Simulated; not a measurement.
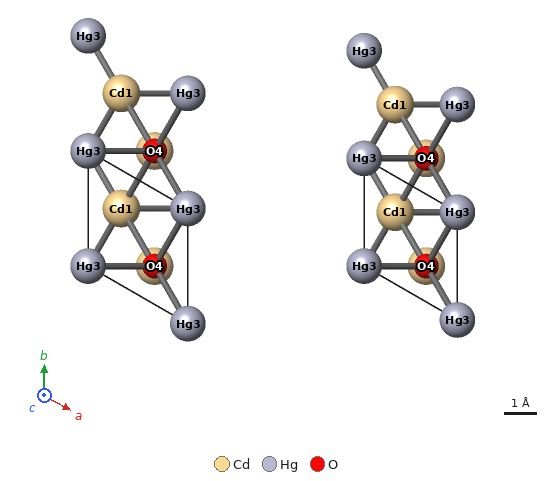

Two geometries of solid Cd$_{2}$HgO$_{3}$ (a generated structure, set up in P-3m1) (coarse preliminary run), drawn at one scale. One is the start of a relaxation, the other its converged end. A ball-and-stick model of the cell of the calculation, repeated 1 × 2 × 1 with one cell outlined, seen along the c axis.

Level of theory: DFT PBE, scalar-relativistic, plane waves, PAW. Set-up: plane-wave cutoff 420 eV; k-point mesh 6 × 6 × 2; occupations gaussian; smearing width 0.1 eV; no spin polarisation; cell and atoms relaxed; force threshold 0.04 eV/Å; at most 70 steps.

**Which one is relaxed?**

The right one is the relaxed one. The largest moves relative to the cell, 0.097 Å, are those of O atoms. Largest moves by element: O 0.097 Å, Cd 0.031 Å. Hg stays in place. The drawn cell changes as follows: a = b 3.639 → 3.404 Å (−6.5 %), c 8.914 → 8.374 Å (−6.1 %); the volume changes by −17.8 %. Some distances before and after: Cd–O 2.573 → 2.373 Å, Hg–O 2.573 → 2.468 Å. The space group stays P-3m1 (No. 164). Over 5 accepted moves (7 points after the start) the energy falls by 176 meV per atom. The largest force component goes from 0.42 to 0.0011 eV/Å. The pressure goes from −14.53 to 0.00 GPa. The SCF was repeated twice at an unchanged geometry on a basis and grid sized afresh for the cell, which shifted the energy by 3.5 meV per atom at most.

The PBE cell relaxation behind this (6 atoms in its input) took 21 s of wall time on one thread of Intel Xeon 6975P-C (Granite Rapids), with a peak memory of 0.44 GiB. The command was `dft run input.yaml --threads 1 --pin off --max-ram 2560MiB --backend cpu --events-out ev --progress --plain --runs-dir out`. The host was shared, and the program was a development build.
